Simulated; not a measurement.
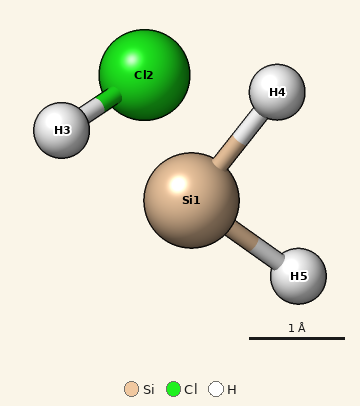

*The starting structure (ball-and-stick view, seen at a tilt; atoms are numbered from 1 in the order of the input).*

Bond lengths as drawn: Cl–H 1.33 Å and H–Si 1.53 Å.

SiH₃Cl: molecular dynamics (part 1 of 4)

- system: SiH₃Cl
- method: RKS PBE0/cc-pVDZ

It belongs to a series of runs on one base structure; here: dynamics from the highest image of the converged band. Figures and captions count atoms from 1; the log counts them from 0 in places.

The input:
```yaml
crystal:
  periodic: [false, false, false]
  atoms:
    - { symbol: Si, position_ang: [0.062117, 1.0e-06, -0.687117] }
    - { symbol: Cl, position_ang: [1.335924, -2.0e-06, 1.726203] }
    - { symbol: H, position_ang: [1.875058, 1.0e-06, 0.509775] }
    - { symbol: H, position_ang: [-0.860651, 1.129983, -0.225429] }
    - { symbol: H, position_ang: [-0.860648, -1.129983, -0.225431] }
basis:
  gaussian: { orbitals: cc-pVDZ }
hamiltonian:
  xc: pbe0
md:
  timestep: 0.5
  n_steps: 200
  ensemble: nve
  temperature: 100.0
  initial_velocities: maxwell_boltzmann
  seed: 11390
```

Run on 1 thread of Arm Neoverse V1, 24 GiB of memory available, shared host.

Run as:
```bash
dft run input.yaml --threads 1 --pin off --max-ram 2048MiB --backend cpu --events-out ev --progress --plain --runs-dir out
```

The program's output:
```
Engine: dft, aarch64-unknown-linux-gnu
Functional definition: PBE0
  parameter a = 0.25
  parameter kappa = 0.804
  parameter beta = 0.06672455060314922
  exchange = (1 - a)*pbe_x(kappa = kappa, mu = beta*pi^2/3) + a*exact_x
  correlation = pbe_c(beta = beta)
577 factors; integrals over basis functions are off by at most 3.4e-4 eV
mean field evaluation 1: about -20439.2317 eV, gradient 8.7e0 eV
mean field evaluation 2: about -20439.4843 eV, gradient 4.4e0 eV
mean field evaluation 4: about -20439.5693 eV, gradient 2.4e-1 eV
mean field evaluation 8: about -20439.5771 eV, gradient 4.5e-3 eV
mean field -20439.57706521 eV, -751.1406027035 hartree, gradient 3.9e-5 eV, S^2 0.000000; 0 other end points of the search recorded, 0 dependent functions left out
the calculation of the forces begins
reference -20439.57708661 eV, -751.1406034901 hartree; 17, 17 occupied and 34, 34 virtual orbitals, 577 factors
md step     0: t =     0.00 fs  T =   100.0 K  F+E_penalty+E_count = -20439.57706521 eV  E_kin = 0.038778 eV  conserved = -20439.53828721 eV  (24 SCF iters)
these checks for a lower state are left out or cut short: starts, cluster_reference, orbital_swaps, neighbouring_geometries, increment
577 factors; integrals over basis functions are off by at most 3.4e-4 eV
mean field evaluation 16: about -20439.5767 eV, gradient 2.8e-1 eV
mean field -20439.57719752 eV, -751.1406075660 hartree, gradient 1.9e-5 eV, S^2 0.000000; 0 other end points of the search recorded, 0 dependent functions left out
the calculation of the forces begins
reference -20439.57721894 eV, -751.1406083529 hartree; 17, 17 occupied and 34, 34 virtual orbitals, 577 factors
md step     1: t =     0.50 fs  T =   100.3 K  F+E_penalty+E_count = -20439.57719752 eV  E_kin = 0.038911 eV  conserved = -20439.53828686 eV  (21 SCF iters)
[... from here on the SCF iterations and repeated set-up lines of each step are left out, up to the last step ...]
md step     2: t =     1.00 fs  T =   100.6 K  F+E_penalty+E_count = -20439.57730274 eV  E_kin = 0.039017 eV  conserved = -20439.53828622 eV  (21 SCF iters)
md step     3: t =     1.50 fs  T =   100.8 K  F+E_penalty+E_count = -20439.57738953 eV  E_kin = 0.039104 eV  conserved = -20439.53828531 eV  (22 SCF iters)
md step     4: t =     2.00 fs  T =   101.1 K  F+E_penalty+E_count = -20439.57747108 eV  E_kin = 0.039187 eV  conserved = -20439.53828417 eV  (21 SCF iters)
md step     5: t =     2.50 fs  T =   101.3 K  F+E_penalty+E_count = -20439.57756433 eV  E_kin = 0.039281 eV  conserved = -20439.53828290 eV  (21 SCF iters)
md step     6: t =     3.00 fs  T =   101.6 K  F+E_penalty+E_count = -20439.57768854 eV  E_kin = 0.039407 eV  conserved = -20439.53828163 eV  (21 SCF iters)
md step     7: t =     3.50 fs  T =   102.1 K  F+E_penalty+E_count = -20439.57786347 eV  E_kin = 0.039583 eV  conserved = -20439.53828046 eV  (21 SCF iters)
md step     8: t =     4.00 fs  T =   102.7 K  F+E_penalty+E_count = -20439.57810768 eV  E_kin = 0.039828 eV  conserved = -20439.53827949 eV  (21 SCF iters)
md step     9: t =     4.50 fs  T =   103.6 K  F+E_penalty+E_count = -20439.57843671 eV  E_kin = 0.040158 eV  conserved = -20439.53827878 eV  (22 SCF iters)
md step    10: t =     5.00 fs  T =   104.7 K  F+E_penalty+E_count = -20439.57886184 eV  E_kin = 0.040583 eV  conserved = -20439.53827840 eV  (22 SCF iters)
md step    11: t =     5.50 fs  T =   106.0 K  F+E_penalty+E_count = -20439.57938927 eV  E_kin = 0.041111 eV  conserved = -20439.53827833 eV  (21 SCF iters)
md step    12: t =     6.00 fs  T =   107.6 K  F+E_penalty+E_count = -20439.58002029 eV  E_kin = 0.041742 eV  conserved = -20439.53827852 eV  (21 SCF iters)
md step    13: t =     6.50 fs  T =   109.5 K  F+E_penalty+E_count = -20439.58075196 eV  E_kin = 0.042473 eV  conserved = -20439.53827888 eV  (21 SCF iters)
md step    14: t =     7.00 fs  T =   111.7 K  F+E_penalty+E_count = -20439.58157868 eV  E_kin = 0.043299 eV  conserved = -20439.53827927 eV  (21 SCF iters)
md step    15: t =     7.50 fs  T =   114.0 K  F+E_penalty+E_count = -20439.58249416 eV  E_kin = 0.044215 eV  conserved = -20439.53827958 eV  (21 SCF iters)
md step    16: t =     8.00 fs  T =   116.6 K  F+E_penalty+E_count = -20439.58349352 eV  E_kin = 0.045214 eV  conserved = -20439.53827971 eV  (21 SCF iters)
md step    17: t =     8.50 fs  T =   119.4 K  F+E_penalty+E_count = -20439.58457512 eV  E_kin = 0.046296 eV  conserved = -20439.53827954 eV  (22 SCF iters)
md step    18: t =     9.00 fs  T =   122.4 K  F+E_penalty+E_count = -20439.58574204 eV  E_kin = 0.047463 eV  conserved = -20439.53827901 eV  (21 SCF iters)
md step    19: t =     9.50 fs  T =   125.6 K  F+E_penalty+E_count = -20439.58700262 eV  E_kin = 0.048724 eV  conserved = -20439.53827818 eV  (21 SCF iters)
md step    20: t =    10.00 fs  T =   129.2 K  F+E_penalty+E_count = -20439.58836990 eV  E_kin = 0.050093 eV  conserved = -20439.53827716 eV  (21 SCF iters)
md step    21: t =    10.50 fs  T =   133.0 K  F+E_penalty+E_count = -20439.58986020 eV  E_kin = 0.051584 eV  conserved = -20439.53827611 eV  (21 SCF iters)
md step    22: t =    11.00 fs  T =   137.2 K  F+E_penalty+E_count = -20439.59149088 eV  E_kin = 0.053216 eV  conserved = -20439.53827518 eV  (23 SCF iters)
md step    23: t =    11.50 fs  T =   141.8 K  F+E_penalty+E_count = -20439.59327779 eV  E_kin = 0.055003 eV  conserved = -20439.53827467 eV  (22 SCF iters)
md step    24: t =    12.00 fs  T =   146.9 K  F+E_penalty+E_count = -20439.59523233 eV  E_kin = 0.056958 eV  conserved = -20439.53827449 eV  (21 SCF iters)
md step    25: t =    12.50 fs  T =   152.4 K  F+E_penalty+E_count = -20439.59736010 eV  E_kin = 0.059085 eV  conserved = -20439.53827480 eV  (21 SCF iters)
md step    26: t =    13.00 fs  T =   158.3 K  F+E_penalty+E_count = -20439.59965954 eV  E_kin = 0.061384 eV  conserved = -20439.53827561 eV  (21 SCF iters)
md step    27: t =    13.50 fs  T =   164.6 K  F+E_penalty+E_count = -20439.60212221 eV  E_kin = 0.063845 eV  conserved = -20439.53827683 eV  (21 SCF iters)
md step    28: t =    14.00 fs  T =   171.4 K  F+E_penalty+E_count = -20439.60473412 eV  E_kin = 0.066456 eV  conserved = -20439.53827832 eV  (21 SCF iters)
md step    29: t =    14.50 fs  T =   178.4 K  F+E_penalty+E_count = -20439.60747790 eV  E_kin = 0.069198 eV  conserved = -20439.53827992 eV  (22 SCF iters)
md step    30: t =    15.00 fs  T =   185.8 K  F+E_penalty+E_count = -20439.61033528 eV  E_kin = 0.072054 eV  conserved = -20439.53828146 eV  (22 SCF iters)
md step    31: t =    15.50 fs  T =   193.4 K  F+E_penalty+E_count = -20439.61328937 eV  E_kin = 0.075007 eV  conserved = -20439.53828284 eV  (22 SCF iters)
md step    32: t =    16.00 fs  T =   201.3 K  F+E_penalty+E_count = -20439.61632637 eV  E_kin = 0.078042 eV  conserved = -20439.53828398 eV  (21 SCF iters)
md step    33: t =    16.50 fs  T =   209.3 K  F+E_penalty+E_count = -20439.61943626 eV  E_kin = 0.081151 eV  conserved = -20439.53828489 eV  (22 SCF iters)
md step    34: t =    17.00 fs  T =   217.5 K  F+E_penalty+E_count = -20439.62261251 eV  E_kin = 0.084327 eV  conserved = -20439.53828562 eV  (21 SCF iters)
md step    35: t =    17.50 fs  T =   225.8 K  F+E_penalty+E_count = -20439.62585097 eV  E_kin = 0.087565 eV  conserved = -20439.53828628 eV  (21 SCF iters)
md step    36: t =    18.00 fs  T =   234.3 K  F+E_penalty+E_count = -20439.62914821 eV  E_kin = 0.090861 eV  conserved = -20439.53828696 eV  (21 SCF iters)
md step    37: t =    18.50 fs  T =   243.0 K  F+E_penalty+E_count = -20439.63249966 eV  E_kin = 0.094212 eV  conserved = -20439.53828776 eV  (22 SCF iters)
md step    38: t =    19.00 fs  T =   251.7 K  F+E_penalty+E_count = -20439.63589797 eV  E_kin = 0.097609 eV  conserved = -20439.53828879 eV  (23 SCF iters)
md step    39: t =    19.50 fs  T =   260.6 K  F+E_penalty+E_count = -20439.63933177 eV  E_kin = 0.101042 eV  conserved = -20439.53829002 eV  (23 SCF iters)
md step    40: t =    20.00 fs  T =   269.5 K  F+E_penalty+E_count = -20439.64278520 eV  E_kin = 0.104494 eV  conserved = -20439.53829155 eV  (23 SCF iters)
md step    41: t =    20.50 fs  T =   278.4 K  F+E_penalty+E_count = -20439.64623742 eV  E_kin = 0.107944 eV  conserved = -20439.53829336 eV  (23 SCF iters)
md step    42: t =    21.00 fs  T =   287.2 K  F+E_penalty+E_count = -20439.64966312 eV  E_kin = 0.111368 eV  conserved = -20439.53829542 eV  (23 SCF iters)
md step    43: t =    21.50 fs  T =   295.9 K  F+E_penalty+E_count = -20439.65303294 eV  E_kin = 0.114735 eV  conserved = -20439.53829765 eV  (23 SCF iters)
md step    44: t =    22.00 fs  T =   304.3 K  F+E_penalty+E_count = -20439.65631452 eV  E_kin = 0.118014 eV  conserved = -20439.53830003 eV  (24 SCF iters)
md step    45: t =    22.50 fs  T =   312.5 K  F+E_penalty+E_count = -20439.65947345 eV  E_kin = 0.121171 eV  conserved = -20439.53830250 eV  (24 SCF iters)
md step    46: t =    23.00 fs  T =   320.2 K  F+E_penalty+E_count = -20439.66247461 eV  E_kin = 0.124170 eV  conserved = -20439.53830500 eV  (24 SCF iters)
md step    47: t =    23.50 fs  T =   327.4 K  F+E_penalty+E_count = -20439.66528376 eV  E_kin = 0.126976 eV  conserved = -20439.53830742 eV  (24 SCF iters)
md step    48: t =    24.00 fs  T =   334.1 K  F+E_penalty+E_count = -20439.66786940 eV  E_kin = 0.129560 eV  conserved = -20439.53830960 eV  (24 SCF iters)
md step    49: t =    24.50 fs  T =   340.1 K  F+E_penalty+E_count = -20439.67020490 eV  E_kin = 0.131893 eV  conserved = -20439.53831143 eV  (24 SCF iters)
md step    50: t =    25.00 fs  T =   345.4 K  F+E_penalty+E_count = -20439.67227035 eV  E_kin = 0.133958 eV  conserved = -20439.53831281 eV  (24 SCF iters)
md step    51: t =    25.50 fs  T =   350.0 K  F+E_penalty+E_count = -20439.67405405 eV  E_kin = 0.135740 eV  conserved = -20439.53831364 eV  (24 SCF iters)
md step    52: t =    26.00 fs  T =   353.9 K  F+E_penalty+E_count = -20439.67555333 eV  E_kin = 0.137239 eV  conserved = -20439.53831394 eV  (24 SCF iters)
md step    53: t =    26.50 fs  T =   357.1 K  F+E_penalty+E_count = -20439.67677406 eV  E_kin = 0.138460 eV  conserved = -20439.53831375 eV  (24 SCF iters)
md step    54: t =    27.00 fs  T =   359.5 K  F+E_penalty+E_count = -20439.67772915 eV  E_kin = 0.139416 eV  conserved = -20439.53831322 eV  (23 SCF iters)
md step    55: t =    27.50 fs  T =   361.3 K  F+E_penalty+E_count = -20439.67843587 eV  E_kin = 0.140123 eV  conserved = -20439.53831254 eV  (24 SCF iters)
md step    56: t =    28.00 fs  T =   362.6 K  F+E_penalty+E_count = -20439.67891251 eV  E_kin = 0.140601 eV  conserved = -20439.53831186 eV  (24 SCF iters)
md step    57: t =    28.50 fs  T =   363.3 K  F+E_penalty+E_count = -20439.67917515 eV  E_kin = 0.140864 eV  conserved = -20439.53831135 eV  (24 SCF iters)
md step    58: t =    29.00 fs  T =   363.4 K  F+E_penalty+E_count = -20439.67923463 eV  E_kin = 0.140923 eV  conserved = -20439.53831114 eV  (24 SCF iters)
md step    59: t =    29.50 fs  T =   363.0 K  F+E_penalty+E_count = -20439.67909465 eV  E_kin = 0.140783 eV  conserved = -20439.53831126 eV  (24 SCF iters)
md step    60: t =    30.00 fs  T =   362.2 K  F+E_penalty+E_count = -20439.67875122 eV  E_kin = 0.140440 eV  conserved = -20439.53831165 eV  (24 SCF iters)
md step    61: t =    30.50 fs  T =   360.7 K  F+E_penalty+E_count = -20439.67819361 eV  E_kin = 0.139881 eV  conserved = -20439.53831219 eV  (24 SCF iters)
md step    62: t =    31.00 fs  T =   358.7 K  F+E_penalty+E_count = -20439.67740666 eV  E_kin = 0.139094 eV  conserved = -20439.53831270 eV  (24 SCF iters)
md step    63: t =    31.50 fs  T =   356.0 K  F+E_penalty+E_count = -20439.67637405 eV  E_kin = 0.138061 eV  conserved = -20439.53831301 eV  (24 SCF iters)
md step    64: t =    32.00 fs  T =   352.7 K  F+E_penalty+E_count = -20439.67508166 eV  E_kin = 0.136769 eV  conserved = -20439.53831292 eV  (24 SCF iters)
md step    65: t =    32.50 fs  T =   348.7 K  F+E_penalty+E_count = -20439.67352066 eV  E_kin = 0.135208 eV  conserved = -20439.53831236 eV  (23 SCF iters)
md step    66: t =    33.00 fs  T =   344.0 K  F+E_penalty+E_count = -20439.67168945 eV  E_kin = 0.133378 eV  conserved = -20439.53831136 eV  (24 SCF iters)
md step    67: t =    33.50 fs  T =   338.6 K  F+E_penalty+E_count = -20439.66959425 eV  E_kin = 0.131284 eV  conserved = -20439.53830996 eV  (24 SCF iters)
md step    68: t =    34.00 fs  T =   332.5 K  F+E_penalty+E_count = -20439.66724858 eV  E_kin = 0.128940 eV  conserved = -20439.53830827 eV  (22 SCF iters)
md step    69: t =    34.50 fs  T =   325.9 K  F+E_penalty+E_count = -20439.66467179 eV  E_kin = 0.126365 eV  conserved = -20439.53830644 eV  (22 SCF iters)
md step    70: t =    35.00 fs  T =   318.7 K  F+E_penalty+E_count = -20439.66188685 eV  E_kin = 0.123582 eV  conserved = -20439.53830462 eV  (22 SCF iters)
md step    71: t =    35.50 fs  T =   311.0 K  F+E_penalty+E_count = -20439.65891813 eV  E_kin = 0.120615 eV  conserved = -20439.53830295 eV  (22 SCF iters)
md step    72: t =    36.00 fs  T =   303.0 K  F+E_penalty+E_count = -20439.65578932 eV  E_kin = 0.117488 eV  conserved = -20439.53830151 eV  (21 SCF iters)
md step    73: t =    36.50 fs  T =   294.6 K  F+E_penalty+E_count = -20439.65252198 eV  E_kin = 0.114222 eV  conserved = -20439.53830032 eV  (21 SCF iters)
md step    74: t =    37.00 fs  T =   285.8 K  F+E_penalty+E_count = -20439.64913468 eV  E_kin = 0.110835 eV  conserved = -20439.53829939 eV  (21 SCF iters)
md step    75: t =    37.50 fs  T =   276.8 K  F+E_penalty+E_count = -20439.64564286 eV  E_kin = 0.107344 eV  conserved = -20439.53829869 eV  (21 SCF iters)
md step    76: t =    38.00 fs  T =   267.6 K  F+E_penalty+E_count = -20439.64205894 eV  E_kin = 0.103761 eV  conserved = -20439.53829817 eV  (21 SCF iters)
md step    77: t =    38.50 fs  T =   258.1 K  F+E_penalty+E_count = -20439.63839285 eV  E_kin = 0.100095 eV  conserved = -20439.53829781 eV  (21 SCF iters)
md step    78: t =    39.00 fs  T =   248.5 K  F+E_penalty+E_count = -20439.63465233 eV  E_kin = 0.096355 eV  conserved = -20439.53829752 eV  (21 SCF iters)
md step    79: t =    39.50 fs  T =   238.7 K  F+E_penalty+E_count = -20439.63084351 eV  E_kin = 0.092546 eV  conserved = -20439.53829727 eV  (21 SCF iters)
md step    80: t =    40.00 fs  T =   228.7 K  F+E_penalty+E_count = -20439.62697144 eV  E_kin = 0.088674 eV  conserved = -20439.53829702 eV  (21 SCF iters)
md step    81: t =    40.50 fs  T =   218.5 K  F+E_penalty+E_count = -20439.62304064 eV  E_kin = 0.084744 eV  conserved = -20439.53829672 eV  (21 SCF iters)
md step    82: t =    41.00 fs  T =   208.3 K  F+E_penalty+E_count = -20439.61905610 eV  E_kin = 0.080760 eV  conserved = -20439.53829630 eV  (21 SCF iters)
md step    83: t =    41.50 fs  T =   197.9 K  F+E_penalty+E_count = -20439.61502428 eV  E_kin = 0.076729 eV  conserved = -20439.53829570 eV  (21 SCF iters)
md step    84: t =    42.00 fs  T =   187.4 K  F+E_penalty+E_count = -20439.61095428 eV  E_kin = 0.072659 eV  conserved = -20439.53829485 eV  (21 SCF iters)
md step    85: t =    42.50 fs  T =   176.8 K  F+E_penalty+E_count = -20439.60685887 eV  E_kin = 0.068565 eV  conserved = -20439.53829372 eV  (21 SCF iters)
md step    86: t =    43.00 fs  T =   166.2 K  F+E_penalty+E_count = -20439.60275504 eV  E_kin = 0.064463 eV  conserved = -20439.53829233 eV  (21 SCF iters)
md step    87: t =    43.50 fs  T =   155.7 K  F+E_penalty+E_count = -20439.59866392 eV  E_kin = 0.060373 eV  conserved = -20439.53829075 eV  (24 SCF iters)
md step    88: t =    44.00 fs  T =   145.2 K  F+E_penalty+E_count = -20439.59460972 eV  E_kin = 0.056321 eV  conserved = -20439.53828908 eV  (22 SCF iters)
md step    89: t =    44.50 fs  T =   134.9 K  F+E_penalty+E_count = -20439.59061811 eV  E_kin = 0.052331 eV  conserved = -20439.53828748 eV  (21 SCF iters)
md step    90: t =    45.00 fs  T =   124.9 K  F+E_penalty+E_count = -20439.58671384 eV  E_kin = 0.048428 eV  conserved = -20439.53828610 eV  (21 SCF iters)
md step    91: t =    45.50 fs  T =   115.1 K  F+E_penalty+E_count = -20439.58291839 eV  E_kin = 0.044633 eV  conserved = -20439.53828506 eV  (21 SCF iters)
md step    92: t =    46.00 fs  T =   105.6 K  F+E_penalty+E_count = -20439.57924802 eV  E_kin = 0.040964 eV  conserved = -20439.53828442 eV  (21 SCF iters)
md step    93: t =    46.50 fs  T =    96.5 K  F+E_penalty+E_count = -20439.57571281 eV  E_kin = 0.037429 eV  conserved = -20439.53828416 eV  (21 SCF iters)
md step    94: t =    47.00 fs  T =    87.8 K  F+E_penalty+E_count = -20439.57231689 eV  E_kin = 0.034033 eV  conserved = -20439.53828418 eV  (21 SCF iters)
md step    95: t =    47.50 fs  T =    79.4 K  F+E_penalty+E_count = -20439.56905998 eV  E_kin = 0.030776 eV  conserved = -20439.53828432 eV  (21 SCF iters)
md step    96: t =    48.00 fs  T =    71.3 K  F+E_penalty+E_count = -20439.56593997 eV  E_kin = 0.027656 eV  conserved = -20439.53828439 eV  (21 SCF iters)
md step    97: t =    48.50 fs  T =    63.6 K  F+E_penalty+E_count = -20439.56295591 eV  E_kin = 0.024672 eV  conserved = -20439.53828420 eV  (21 SCF iters)
md step    98: t =    49.00 fs  T =    56.3 K  F+E_penalty+E_count = -20439.56011085 eV  E_kin = 0.021827 eV  conserved = -20439.53828363 eV  (20 SCF iters)
md step    99: t =    49.50 fs  T =    49.3 K  F+E_penalty+E_count = -20439.55741395 eV  E_kin = 0.019131 eV  conserved = -20439.53828262 eV  (20 SCF iters)
md step   100: t =    50.00 fs  T =    42.8 K  F+E_penalty+E_count = -20439.55488127 eV  E_kin = 0.016600 eV  conserved = -20439.53828121 eV  (20 SCF iters)
md step   101: t =    50.50 fs  T =    36.8 K  F+E_penalty+E_count = -20439.55253530 eV  E_kin = 0.014256 eV  conserved = -20439.53827949 eV  (20 SCF iters)
md step   102: t =    51.00 fs  T =    31.3 K  F+E_penalty+E_count = -20439.55040324 eV  E_kin = 0.012126 eV  conserved = -20439.53827765 eV  (20 SCF iters)
md step   103: t =    51.50 fs  T =    26.4 K  F+E_penalty+E_count = -20439.54851444 eV  E_kin = 0.010239 eV  conserved = -20439.53827584 eV  (21 SCF iters)
md step   104: t =    52.00 fs  T =    22.2 K  F+E_penalty+E_count = -20439.54689754 eV  E_kin = 0.008623 eV  conserved = -20439.53827421 eV  (21 SCF iters)
md step   105: t =    52.50 fs  T =    18.8 K  F+E_penalty+E_count = -20439.54557801 eV  E_kin = 0.007305 eV  conserved = -20439.53827296 eV  (18 SCF iters)
md step   106: t =    53.00 fs  T =    16.3 K  F+E_penalty+E_count = -20439.54457599 eV  E_kin = 0.006304 eV  conserved = -20439.53827212 eV  (18 SCF iters)
md step   107: t =    53.50 fs  T =    14.5 K  F+E_penalty+E_count = -20439.54390539 eV  E_kin = 0.005634 eV  conserved = -20439.53827167 eV  (18 SCF iters)
md step   108: t =    54.00 fs  T =    13.7 K  F+E_penalty+E_count = -20439.54357380 eV  E_kin = 0.005302 eV  conserved = -20439.53827157 eV  (18 SCF iters)
```

The PBE0/cc-pVDZ dynamics run behind this (5 atoms in its input) took 4.3 min (wall time) on one thread of Arm Neoverse V1. The machine was shared, so the time is rough. The program was a development build.
